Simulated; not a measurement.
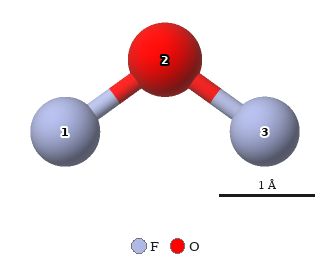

Figure 1. The structure as given in the input (ball-and-stick view, seen on its broad side; atoms are numbered from 1 in the order of the input). Bond lengths as drawn: F–O 1.30 Å.

**Geometry relaxation of OF2 (charge +1)**

System: OF2, charge +1, multiplicity 2, SMILES F[O+]F.
Method: HF/6-31G*, UHF.

The geometry comes from this level: PBE0-D4/def2-TZVP. Figures and captions count atoms from 1; the log counts them from 0 in places.

**Output**
```
The last accepted step is kept in runs//last_step.txt (removed where the run ends without a failure and the disk answers)
Functional definition: HF
  name "HF"
  exchange = exact_x
  correlation = 0
409 factors; integrals over basis functions are off by at most 7.9e-5 eV
mean field evaluation 1: about -7424.1296 eV, gradient 3.4e1 eV
mean field evaluation 2: about -7424.1764 eV, gradient 3.4e1 eV
mean field evaluation 4: about -7428.2367 eV, gradient 3.6e0 eV
mean field evaluation 8: about -7428.5890 eV, gradient 6.6e-1 eV
mean field evaluation 16: about -7428.6140 eV, gradient 1.9e-5 eV
mean field -7428.61398281 eV, -272.9965285727 hartree, gradient 1.9e-5 eV, S^2 0.790090; 0 other end points of the search recorded, 0 dependent functions left out
the calculation of the forces begins
reference -7428.61398281 eV, -272.9965285727 hartree; 13, 12 occupied and 32, 33 virtual orbitals, 409 factors
relax step   1: F+E_penalty+E_count = -7428.61398281 eV  Δ(F+E_penalty+E_count) = +0.000e0 eV  max|allowed force component| = 2.985e-1 eV/Å  Δτ_max = 0.0000 Å  (60 SCF iters, accepted)
these checks for a lower state are left out or cut short: starts, cluster_reference, orbital_swaps, neighbouring_geometries, increment
409 factors; integrals over basis functions are off by at most 8.7e-5 eV
mean field -7428.61669253 eV, -272.9966281531 hartree, gradient 1.9e-5 eV, S^2 0.787228; 0 other end points of the search recorded, 0 dependent functions left out
the calculation of the forces begins
reference -7428.61669253 eV, -272.9966281531 hartree; 13, 12 occupied and 32, 33 virtual orbitals, 409 factors
relax step   2: F+E_penalty+E_count = -7428.61669253 eV  Δ(F+E_penalty+E_count) = -2.710e-3 eV  max|allowed force component| = 1.525e-1 eV/Å  Δτ_max = 0.0061 Å  (45 SCF iters, accepted)
these checks for a lower state are left out or cut short: starts, cluster_reference, orbital_swaps, neighbouring_geometries, increment
409 factors; integrals over basis functions are off by at most 9.3e-5 eV
mean field evaluation 32: about -7428.6176 eV, gradient 2.4e-3 eV
mean field -7428.61759513 eV, -272.9966613233 hartree, gradient 3.0e-5 eV, S^2 0.783847; 0 other end points of the search recorded, 0 dependent functions left out
the calculation of the forces begins
reference -7428.61759513 eV, -272.9966613233 hartree; 13, 12 occupied and 32, 33 virtual orbitals, 409 factors
relax step   3: F+E_penalty+E_count = -7428.61759513 eV  Δ(F+E_penalty+E_count) = -9.026e-4 eV  max|allowed force component| = 6.954e-3 eV/Å  Δτ_max = 0.0051 Å  (43 SCF iters, accepted)
these checks for a lower state are left out or cut short: starts, cluster_reference, orbital_swaps, neighbouring_geometries, increment
409 factors; integrals over basis functions are off by at most 9.2e-5 eV
mean field -7428.61759765 eV, -272.9966614158 hartree, gradient 3.8e-5 eV, S^2 0.783932; 0 other end points of the search recorded, 0 dependent functions left out
the calculation of the forces begins
reference -7428.61759765 eV, -272.9966614158 hartree; 13, 12 occupied and 32, 33 virtual orbitals, 409 factors
relax step   4: F+E_penalty+E_count = -7428.61759765 eV  Δ(F+E_penalty+E_count) = -2.517e-6 eV  max|allowed force component| = 1.200e-3 eV/Å  Δτ_max = 0.0003 Å  (35 SCF iters, accepted)
```

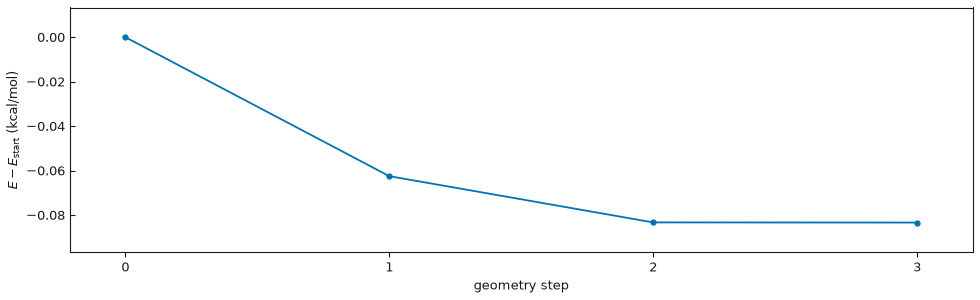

Figure 2. Progress of the relaxation, step by step (the first geometry is step 0 here and step 1 in the log). Over 3 geometry steps the energy falls by 0.08 kcal/mol. Largest force component: 0.3 eV/Å at the start, 0.0012 eV/Å at the end. The largest moves after the best rigid fit, 0.011 Å, are those of F1 and F3. By element the largest moves are F 0.011 Å, O 0.001 Å. Distances before and after: F1–O2 1.297 → 1.290 Å. (Atoms are counted from 1 in the order of the input.)

```
409 factors; integrals over basis functions are off by at most 9.2e-5 eV
mean field -7428.61759765 eV, -272.9966614158 hartree, gradient 3.8e-5 eV, S^2 0.783932; 1 other end points of the search recorded, 0 dependent functions left out
the calculation of the forces begins
reference -7428.61759765 eV, -272.9966614158 hartree; 13, 12 occupied and 32, 33 virtual orbitals, 409 factors
Total energy: -7428.61759765 eV, -272.9966614158 hartree
Atom 0 at     0.910709    -0.309037     0.468175 Å, force    -0.000071     0.000606     0.000027 eV/Å
Atom 1 at     0.000644     0.506429     0.055806 Å, force     0.000003    -0.001200    -0.000130 eV/Å
Atom 2 at    -0.911353    -0.197382    -0.523991 Å, force     0.000068     0.000594     0.000103 eV/Å
Dipole moment:     0.000209     0.164224     0.018098 e Å
```

**Trajectory as extended XYZ (Å, eV, eV/Å), 4 frames, from step=1 to step=4**
```
3
Properties=species:S:1:pos:R:3:forces:R:3 step=1 energy=-7428.61398
F     0.9202   -0.3090    0.4734   -0.2984   0.0951  -0.1541
O     0.0006    0.5052    0.0557   -0.0001  -0.1534  -0.0168
F    -0.9208   -0.1962   -0.5291    0.2985   0.0584   0.1709
3
Properties=species:S:1:pos:R:3:forces:R:3 step=2 energy=-7428.61669
F     0.9149   -0.3096    0.4704   -0.1524   0.0778  -0.0755
O     0.0006    0.5070    0.0559   -0.0001  -0.1368  -0.0150
F    -0.9156   -0.1974   -0.5263    0.1525   0.0590   0.0905
3
Properties=species:S:1:pos:R:3:forces:R:3 step=3 energy=-7428.61759
F     0.9105   -0.3091    0.4680    0.0069   0.0006   0.0039
O     0.0006    0.5065    0.0558    0.0000  -0.0020  -0.0002
F    -0.9111   -0.1975   -0.5239   -0.0070   0.0014  -0.0037
3
Properties=species:S:1:pos:R:3:forces:R:3 step=4 energy=-7428.61760
F     0.9107   -0.3090    0.4682   -0.0001   0.0006   0.0000
O     0.0006    0.5064    0.0558    0.0000  -0.0012  -0.0001
F    -0.9114   -0.1974   -0.5240    0.0001   0.0006   0.0001
```

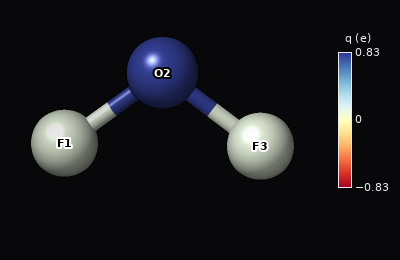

Figure 3. Mulliken charges, as the colour of each atom (ball-and-stick view, seen on its broad side; atoms are numbered from 1 in the order of the input). By element: F +0.10 and O +0.79 e.

This output came from the following input.

**The input**
```yaml
crystal:
  periodic: [false, false, false]
  atoms:
    - {symbol: F, position_ang: [0.920200, -0.309010, 0.473410]}
    - {symbol: O, position_ang: [0.000640, 0.505210, 0.055670]}
    - {symbol: F, position_ang: [-0.920840, -0.196190, -0.529090]}
basis:
  gaussian: {orbitals: "6-31G*"}
total_charge: 1
magnetization: {spin_polarized: true, initial_magnetization: 1}
hamiltonian: {xc: hf}
relax: {f_tol: 0.002}
output: {orbitals: {seedname: orbitals}}
```

Run as:
```bash
dft run in.yaml --threads 1 --pin off --max-ram 3480MiB --events-out events.jsonl --progress --plain --runs-dir runs
```

**Results in brief**

| quantity | value |
| --- | --- |
| outcome | converged |
| total energy | −272.996661 hartree |
| basis functions | 45 |
| largest force | 0.001 eV/Å |
| ⟨S²⟩ | 0.784 |
| SCF solution under orbital rotations | stable |
| HOMO (either spin) | −28.24 eV |
| LUMO (either spin) | −9.70 eV |
| hardware | 1 thread of Arm Neoverse V2, 24 GiB of memory available, shared host |
| wall time | 1.4 s |
| peak memory | 0.086 GiB |
